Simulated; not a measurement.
# States layer by layer in H/Nb(110)

The density of states of H/Nb(110), projected onto the atoms of each layer (PBE, 6 × 6 k-points in the plane). Symbols along the top name the layers, the dashed line is the Fermi level. The brightest or darkest 1 % of values share one colour.

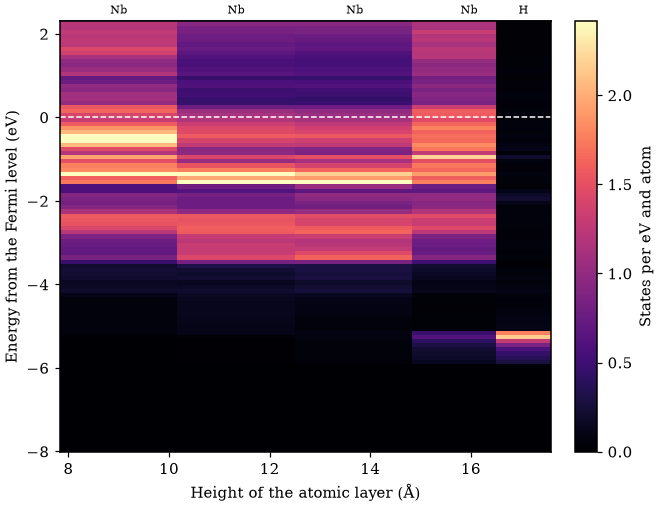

The filled H states in this window gather around −5.5 eV: 72 % of them lie within 0.75 eV of it. Within 1 eV of the Fermi level the Nb layer at 9.0 Å has the most states, 1.49 per eV and atom, and the H layer at 17.0 Å (one atom a cell, where full layers have four) the fewest, 0.06. There is one H atom to 30.8 Å² of surface. H sits on the upper face alone, in hollows; whether it would rather sit elsewhere isn't told here. The lower face is bare. Only some of the empty bands were computed, so the map stops below the last of them and may lack states near its top.

Cost of the run (relaxation of atoms and DOS, PBE, Nb16H, 17 atoms, k-mesh 6×6×1, cutoff 420 eV): 4.5 min of wall time on 4 threads of Arm Neoverse V1, shared host.
